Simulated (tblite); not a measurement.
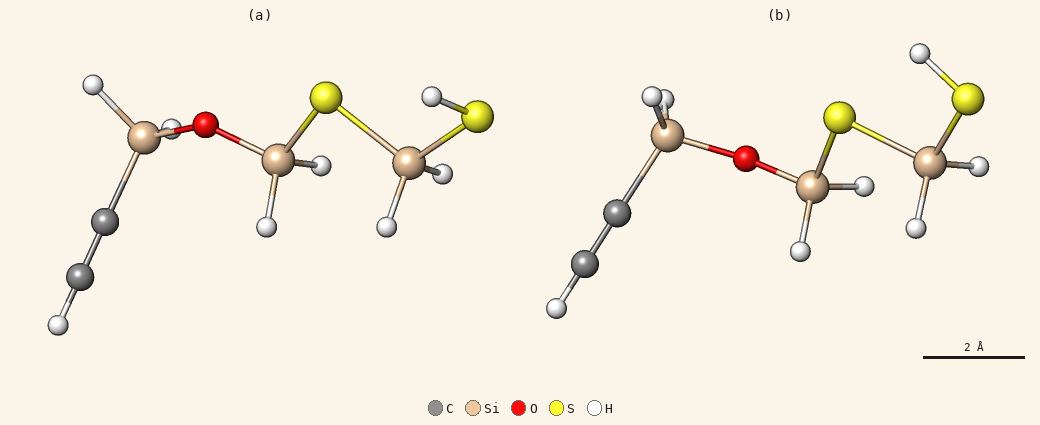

The structure of C₂H₈OS₂Si₃ before (left) and after (right) a relaxation, at one scale.

A ball-and-stick model, seen from a free direction.

Level of theory: tblite 0.8.0, GFN2-xTB geometry optimisation, gas phase. 

Describe what moved and what it gained.

Answer. The largest move after the best rigid fit is that of an H atom, 1.50 Å. By element the largest moves are H 1.50 Å, O 1.08 Å, S 0.77 Å, Si 0.74 Å, C 0.41 Å. Some distances before and after: O–Si 1.659 → 1.598 Å, H–Si 1.485 → 1.460 Å, O–Si 1.660 → 1.638 Å, S–Si 2.122 → 2.139 Å. Bond angles that change, for instance: Si–O–Si 137.1° → 156.1°, H–Si–H 107.8° → 116.2°, Si–S–Si 93.2° → 100.2°. Among other motions, groups turn about O–Si by about 135°, O–Si by about 125°, S–Si by about 45°. After 155 geometry steps the energy has fallen by 24.5 kJ/mol.

The GFN2-xTB geometry optimisation behind this (16 atoms in its input) needed 1.9 s of wall time on one thread of Arm Neoverse V1, with a peak memory of 0.18 GiB. The host was shared, so the time is rough.
